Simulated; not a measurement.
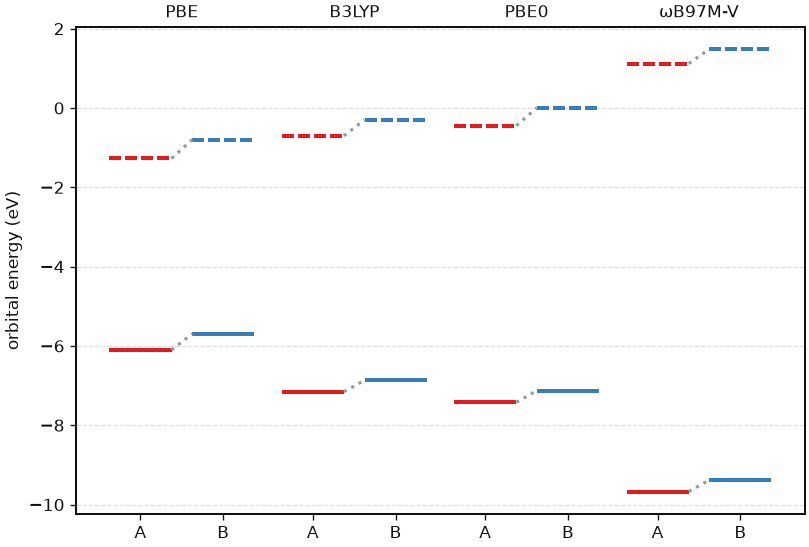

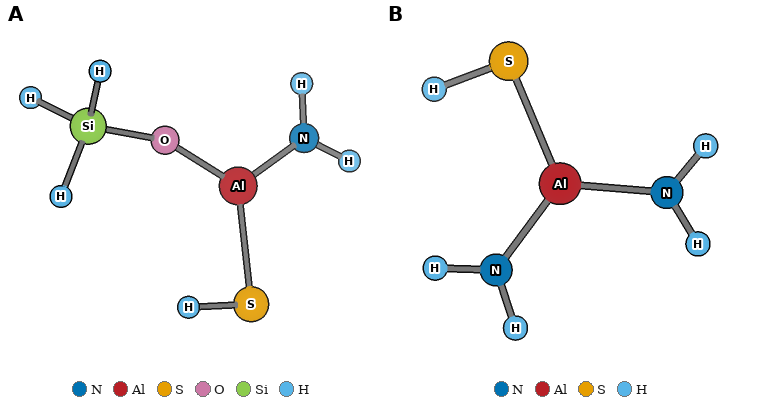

One change: A, AlSiNH₆SO (SMILES [NH2][Al]([SH])[O][SiH3]), becomes B, AlN₂H₅S (SMILES [NH2][Al]([NH2])[SH]). SiH₃O (bound through O) on Al is replaced by NH₂. HOMO (solid) and LUMO (dashed) computed in def2-TZVPP at PBE0-D4/def2-TZVP geometries, both minima by their frequencies, gas phase. Empty levels above zero depend strongly on the basis.

What does the change do to HOMO and LUMO?

Answer. PBE: the HOMO rises by 0.41 eV, the LUMO rises by 0.48 eV, and the separation goes from 4.83 to 4.90 eV. B3LYP: the HOMO rises by 0.29 eV, the LUMO rises by 0.41 eV, and the separation goes from 6.45 to 6.57 eV. PBE0: the HOMO rises by 0.30 eV, the LUMO rises by 0.45 eV, and the separation goes from 6.98 to 7.13 eV. ωB97M-V: the HOMO rises by 0.29 eV, the LUMO rises by 0.37 eV, and the separation goes from 10.79 to 10.87 eV.

Do the functionals agree on the effect?

Answer. They agree on the direction for both levels; the HOMO shift lies between 0.29 and 0.41 eV and the LUMO shift between 0.37 and 0.48 eV, while the separations themselves differ by up to 6.0 eV between functionals.

Note: one conformer of each flexible molecule.
